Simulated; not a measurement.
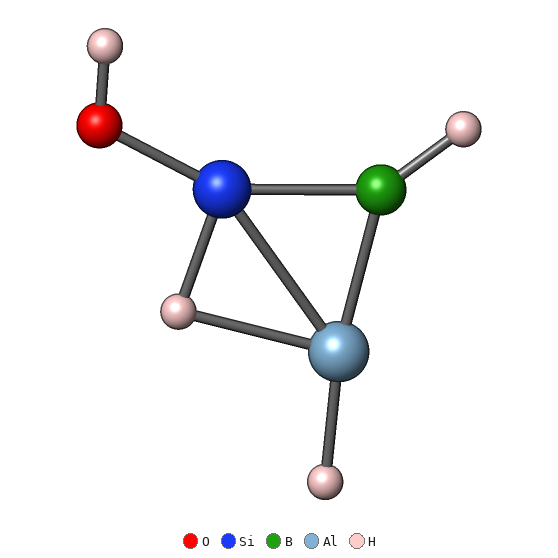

The geometry was computed by an optimisation with PBE0-D4/def2-TZVP. No frequency run is at hand to confirm it as a minimum. Properties computed with RKS PBE-D4/def2-TZVPP.

Computed properties:

The species is AlBH4OSi.
- dispersion correction: −15.5 kJ/mol

The PBE-D4/def2-TZVPP run behind this (8 atoms in its input) took 2.3 s on 2 threads of Arm Neoverse V2. The host was shared with other jobs. The program was a development build.
